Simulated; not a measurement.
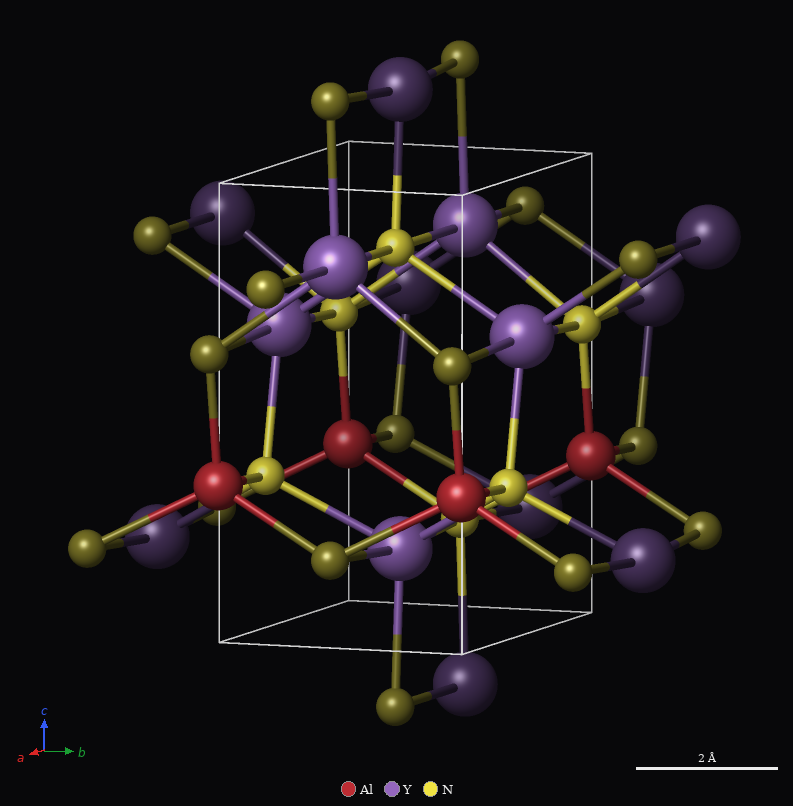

We look at a ball-and-stick model of the crystal slightly off an axis. Atoms at the boundary of the conventional unit cell (the box) are drawn once for each face, edge or corner they touch. Bonds that leave the box are completed with the atoms at their other ends, in fainter colours.

Y₃AlN₄, space group Pm (No. 6), a = 5.091 Å, b = 3.725 Å, c = 6.610 Å, α = 90.00°, β = 90.04°, γ = 90.00°. Its origin is a structure type filled with these elements by a generator (whether the compound takes this form wasn't checked). Earlier steps of the study may have refined or changed the cell and positions. A calculation with the program used it as input.

This one geometry was computed with an electronic-structure code (DFT, plane waves, PAW) at five levels of theory: PBE0, PBE with spin-orbit coupling, r2SCAN, PBE and HSE06. It was relaxed beforehand with r2SCAN.

Q: Which level gives the highest pressure at this volume, and what does that say about its equilibrium volume?

A: Highest: PBE with spin-orbit coupling (1.4 GPa) and PBE (1.4 GPa), which points to the largest equilibrium volume. Lowest, with the smallest volume: PBE0 (-1.0 GPa) and HSE06 (-1.1 GPa). Levels within 0.5 GPa of each other can't be told apart.

Q: How does the band gap change with the level of theory?

A: PBE with spin-orbit coupling: a gap of 1.81 eV, direct; PBE: a gap of 1.81 eV, direct; r2SCAN: a gap of 2.21 eV, direct; HSE06: a gap of 2.81 eV, direct; PBE0: a gap of 3.50 eV, direct.

Q: Collect the results in a table.

A:
| level | cutoff (eV) | k-mesh of the run's cell | gap (eV) | pressure (GPa) |
| --- | --- | --- | --- | --- |
| PBE0 | 420 | 4×4×2 | 3.50 | -1.0 |
| PBE with spin-orbit coupling | 420 | 6×8×4 | 1.81 | 1.4 |
| r2SCAN | 500 | 6×8×4 | 2.21 | 0.0 |
| PBE | 420 | 6×8×4 | 1.81 | 1.4 |
| HSE06 | 420 | 4×4×2 | 2.81 | -1.1 |

Gaps are taken on the k-mesh, the band path or extra points of each run.

Time and hardware: 5 timed runs behind this (inputs of 8 atoms) took 14 to 88 s of wall time each (median 71 s), on 4 threads of Arm Neoverse V1. Of these: PBE band structure, 14 s; r2SCAN single point, 21 s; HSE06 single point, 82 s; PBE0 single point, 88 s. Launch command: `dft run input.yaml --threads 4 --pin off --max-ram 6451MiB --backend cpu --events-out ev --progress --plain --runs-dir out`. Each time covers all that its run computed. The hosts were shared, so the times are rough. The program was a development build.
